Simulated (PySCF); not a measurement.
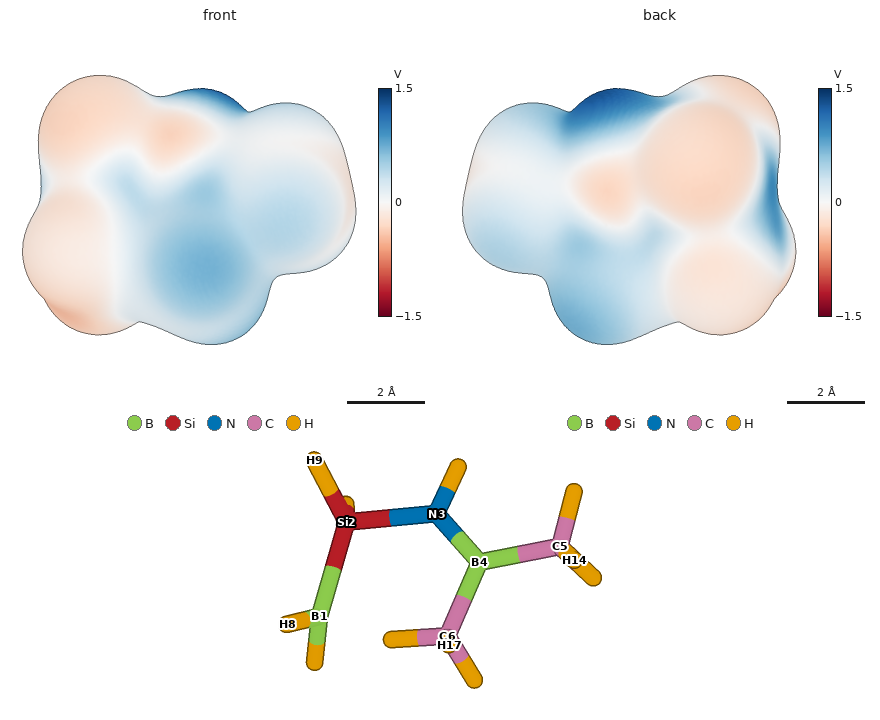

Figure 1: C₂H₁₁B₂NSi (SMILES B[SiH2]NB(C)C). The electrostatic potential painted on the density surface at 0.001 e/bohr³, seen from the front and from behind; red is negative and blue positive. The bare structure is drawn below in the same view.

Geometry: GFN2-xTB.

Computed with PySCF 2.14.0, B3LYP/def2-SVPD, SCF density, gas phase.

```xyz
17

B    -1.4732    1.8298    0.1381
Si   -1.8543    0.2265   -0.9228
N    -0.4548   -0.8360   -0.6965
B     0.6881   -0.6056    0.0575
C     1.8514   -1.6848    0.1713
C     0.8265    0.7711    0.8362
H    -1.9840    1.9811    1.1889
H    -1.1130    2.8200   -0.3886
H    -1.9596    0.3328   -2.3966
H    -2.9973   -0.6400   -0.5519
H    -0.5142   -1.7183   -1.1838
H     1.7443   -2.5057   -0.5346
H     1.8687   -2.1200    1.1697
H     2.8322   -1.2403    0.0139
H     0.9362    0.6396    1.9114
H    -0.0776    1.3989    0.6852
H     1.6735    1.3630    0.4926
```

Q: Where is the surface potential most negative and most positive?

A: The most negative region (about −0.4 V) lies over H7, the most positive (about +1.2 V) over H11.

Timing: the TDDFT B3LYP/def2-SVPD run behind this (17 atoms in its input) took 42 s of wall time on one thread of Arm Neoverse V1, with a peak memory of 0.84 GiB. The host was shared with other jobs.
